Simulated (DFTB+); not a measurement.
# CH4BrNSi: energy and gradient calculation

System: CH4BrNSi, SMILES N=C[SiH2]Br.
Method: GFN2-xTB, R-SCC, dispersion built in (DFTB+ 25.1).

The geometry comes from this level: GFN2-xTB.

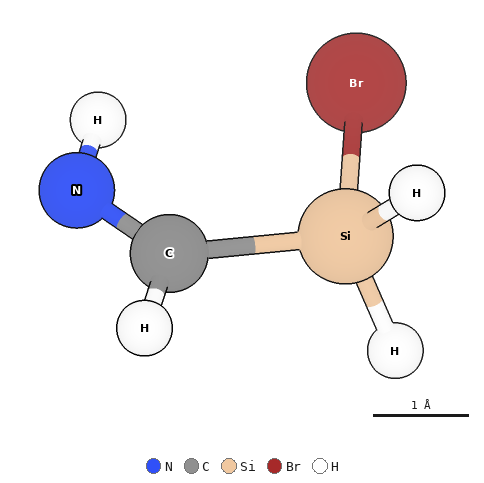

Fig. 1: The input geometry (ball-and-stick view, seen at a tilt). Bond lengths as drawn: Br–Si 2.22 Å, C–H 1.09 Å, C–N 1.25 Å, C–Si 1.91 Å, H–N 1.02 Å and H–Si 1.45 Å.

### Input file (dftb_in.hsd)
```
Geometry = GenFormat {
  8 C
  N C Si Br H
     1  1     -0.644720      1.736290     -0.003750
     2  2      0.104040      0.874490      0.516550
     3  3      0.374160     -0.946510      0.014910
     4  4     -1.015200     -1.300350     -1.678850
     5  5     -1.195290      1.424400     -0.807180
     6  5      0.679140      1.225540      1.372870
     7  5      1.719010     -1.160270     -0.494310
     8  5     -0.021130     -1.853590      1.079770
}

Hamiltonian = xTB {
  Method = "GFN2-xTB"
  Charge = 0
  MaxSCCIterations = 100
  Mixer = Anderson {
    MixingParameter = 0.7
  }
}

Analysis = {
  PrintForces = Yes
}

Options = {
  WriteResultsTag = Yes
}

ParserOptions = {
  ParserVersion = 14
}
```

Hardware: 1 thread of Intel Xeon (Emerald Rapids), 144 GiB of memory available, shared host.

Run as:
```bash
dftb+ > run.log
```

### Log
```
|  DFTB+ development version (commit: a23bfb2)

Reading input file 'dftb_in.hsd'
Parser version: 14

--------------------------------------------------------------------------------

Processed input in HSD format written to 'dftb_pin.hsd'

Starting initialization...
--------------------------------------------------------------------------------
OpenMP threads:              1
Chosen random seed:          1987708566
Current stacksize:           unlimited
Mode:                        Static calculation
Self consistent charges:     Yes
SCC-tolerance:                 0.100000E-04
Max. scc iterations:                    100
Shell resolved Hubbard:      Yes
Spin polarisation:           No
Nr. of up electrons:            12.000000
Nr. of down electrons:          12.000000
Periodic boundaries:         No
Electronic solver:           Relatively robust
Mixer:                       Anderson mixer
Mixing parameter:                  0.700000
Nr. of chrg. vectors to mix:              4
Max. SCC-cycles:                        100
tblite library version:      0.3.0
-> parametrization:          GFN2-xTB
-> repulsion:                Yes
-> dispersion:               Yes
-> halogen bonding:          No
-> electrostatics:           Yes
   -> isotropic:             Yes
   -> anisotropic:           Yes
   -> third-order:           Yes
Electronic temperature:              0.950045E-03 H      0.258520E-01 eV
Initial charges:             Set automatically (system chrg:   0.000E+00)
Included shells:             N:  s, p
                             C:  s, p
                            Si:  s, p, d
                            Br:  s, p, d
                             H:  s
Extra options:
                             Mulliken analysis
                             Force calculation
Force type                   original

--------------------------------------------------------------------------------

***  Geometry step: 0

 iSCC Total electronic   Diff electronic      SCC error
    1   -0.12779695E+02    0.00000000E+00    0.15161014E+01
    2   -0.12793225E+02   -0.12779695E+02    0.14823893E+01
    3   -0.12964750E+02   -0.13529413E-01    0.45191522E+00
    4   -0.13025497E+02   -0.17152558E+00    0.33254594E+00
    5   -0.13010019E+02   -0.60746405E-01    0.36932663E+00
    6   -0.13000827E+02    0.15478220E-01    0.30622109E+00
    7   -0.13007372E+02    0.91920551E-02    0.30951918E+00
    8   -0.13021151E+02   -0.65450285E-02    0.10160292E+00
    9   -0.13023036E+02   -0.13779136E-01    0.56573081E-01
   10   -0.13023250E+02   -0.18852359E-02    0.79985670E-01
   11   -0.13024691E+02   -0.21432735E-03    0.47699941E-01
   12   -0.13024887E+02   -0.14404331E-02    0.61748239E-01
   13   -0.13025168E+02   -0.19666470E-03    0.18694773E-01
   14   -0.13025316E+02   -0.28034788E-03    0.72397101E-02
   15   -0.13025286E+02   -0.14793148E-03    0.16185403E-02
   16   -0.13025269E+02    0.29915980E-04    0.94527534E-03
   17   -0.13025250E+02    0.16654377E-04    0.67936356E-03
   18   -0.13025236E+02    0.18854168E-04    0.29220665E-03
   19   -0.13025233E+02    0.13911558E-04    0.31940541E-03
   20   -0.13025235E+02    0.36400008E-05    0.11490937E-03
   21   -0.13025233E+02   -0.27411635E-05    0.47153009E-04
   22   -0.13025232E+02    0.21669484E-05    0.59431543E-04
   23   -0.13025233E+02    0.73591260E-06    0.79653362E-05

Total Energy:                      -12.9111015123 H         -351.3289 eV
Extrapolated to 0K:                -12.9111015123 H         -351.3289 eV
Total Mermin free energy:          -12.9111015123 H         -351.3289 eV
Force related energy:              -12.9111015123 H         -351.3289 eV

--------------------------------------------------------------------------------
--------------------------------------------------------------------------------
SCC                                    +       0.02 ( 82.9%)       0.02 ( 84.0%)
--------------------------------------------------------------------------------
Missing                                +       0.00 ( 17.1%)       0.00 ( 16.0%)
Total                                  =       0.02 (100.0%)       0.03 (100.0%)
--------------------------------------------------------------------------------
```

### File detailed.out
```
Fermi distribution function

Calculation with static geometry

********************************************************************************
 iSCC Total electronic   Diff electronic      SCC error
   23   -0.13025233E+02    0.73591260E-06    0.79653362E-05
********************************************************************************

 Total charge:    -0.00000000

 Atomic gross charges (e)
 Atom           Charge
    1      -0.27854514
    2      -0.01357668
    3       0.48389771
    4      -0.21366063
    5       0.15675724
    6       0.02932835
    7      -0.08173534
    8      -0.08246552

Nr. of electrons (up):     24.00000000
Atom populations (up)
 Atom       Population
    1       5.27854514
    2       4.01357668
    3       3.51610229
    4       7.21366063
    5       0.84324276
    6       0.97067165
    7       1.08173534
    8       1.08246552

l-shell populations (up)
 Atom Sh.   l       Population
    1   1   0       1.49266592
    1   2   1       3.78587922
    2   1   0       1.15525463
    2   2   1       2.85832204
    3   1   0       1.37010912
    3   2   1       1.84903510
    3   3   2       0.29695807
    4   1   0       1.95432941
    4   2   1       5.24040523
    4   3   2       0.01892599
    5   1   0       0.84324276
    6   1   0       0.97067165
    7   1   0       1.08173534
    8   1   0       1.08246552

Orbital populations (up)
 Atom Sh.   l   m       Population  Label
    1   1   0   0       1.49266592  s
    1   2   1  -1       1.49362546  p_y
    1   2   1   0       1.17249594  p_z
    1   2   1   1       1.11975781  p_x
    2   1   0   0       1.15525463  s
    2   2   1  -1       1.00536988  p_y
    2   2   1   0       0.95108576  p_z
    2   2   1   1       0.90186641  p_x
    3   1   0   0       1.37010912  s
    3   2   1  -1       0.70596846  p_y
    3   2   1   0       0.54879543  p_z
    3   2   1   1       0.59427121  p_x
    3   3   2  -2       0.07346289  d_xy
    3   3   2  -1       0.02401859  d_yz
    3   3   2   0       0.08541775  d_z2
    3   3   2   1       0.08357067  d_xz
    3   3   2   2       0.03048816  d_x2-y2
    4   1   0   0       1.95432941  s
    4   2   1  -1       1.87689442  p_y
    4   2   1   0       1.64429079  p_z
    4   2   1   1       1.71922001  p_x
    4   3   2  -2       0.00512804  d_xy
    4   3   2  -1       0.00617301  d_yz
    4   3   2   0       0.00190783  d_z2
    4   3   2   1       0.00271486  d_xz
    4   3   2   2       0.00300225  d_x2-y2
    5   1   0   0       0.84324276  s
    6   1   0   0       0.97067165  s
    7   1   0   0       1.08173534  s
    8   1   0   0       1.08246552  s

Fermi level:                        -0.3338650730 H           -9.0849 eV
Band energy:                       -12.9925229859 H         -353.5445 eV
TS:                                  0.0000000000 H            0.0000 eV
Band free energy (E-TS):           -12.9925229859 H         -353.5445 eV
Extrapolated E(0K):                -12.9925229859 H         -353.5445 eV
Input / Output electrons (q):     24.0000000000     24.0000000000

Energy H0:                         -13.0476499710 H         -355.0446 eV
Energy SCC:                          0.0224171764 H            0.6100 eV
Total Electronic energy:           -13.0252327946 H         -354.4346 eV
Repulsive energy:                    0.1194703184 H            3.2510 eV
Total energy:                      -12.9111015123 H         -351.3289 eV
Extrapolated to 0:                 -12.9111015123 H         -351.3289 eV
Total Mermin free energy:          -12.9111015123 H         -351.3289 eV
Force related energy:              -12.9111015123 H         -351.3289 eV

Non-constrained calculation

SCC converged

Total Forces
    1     -0.000214933503     -0.000246788039     -0.000032761902
    2      0.000009905407      0.000100529078     -0.000068975283
    3     -0.000185768576      0.000070550328     -0.000014158753
    4      0.000161108186      0.000019960336      0.000069193485
    5      0.000218413059      0.000083146825      0.000189188248
    6      0.000057532356      0.000020248197     -0.000120901247
    7     -0.000023182340     -0.000021848043     -0.000005015169
    8     -0.000023074588     -0.000025798683     -0.000016569379

Maximal derivative component:        0.246788E-03 au

Dipole moment:    1.43961881   -0.46002477    1.40297978 au
Dipole moment:    3.65914633   -1.16926642    3.56601920 Debye
```

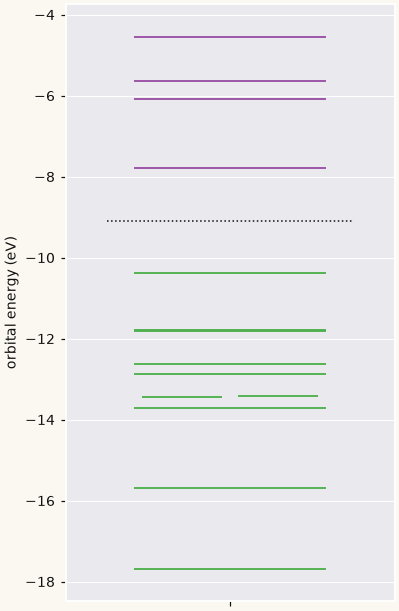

Fig. 2: Orbital energies near the frontier; the dotted line parts filled from empty levels, and levels within 0.02 eV of each other stand side by side. Highest filled −10.38 eV, lowest empty −7.79 eV, 2.59 eV apart.

### Summary

- outcome: converged
- total energy: −12.911102 hartree
- basis functions: 30
- largest force: 0.017 eV/Å
- HOMO: −10.38 eV
- LUMO: −7.79 eV
- dipole moment: 5.24 D
- peak memory: 0.071 GiB

### Remarks

Settings chosen away from the usual ones: mixer_damping.

Cost: the DFTB+ run behind this (8 atoms in its input) took 0.06 s (wall time) on one thread of Intel Xeon Platinum 8559C (Emerald Rapids). The machine was shared, so the time is rough.
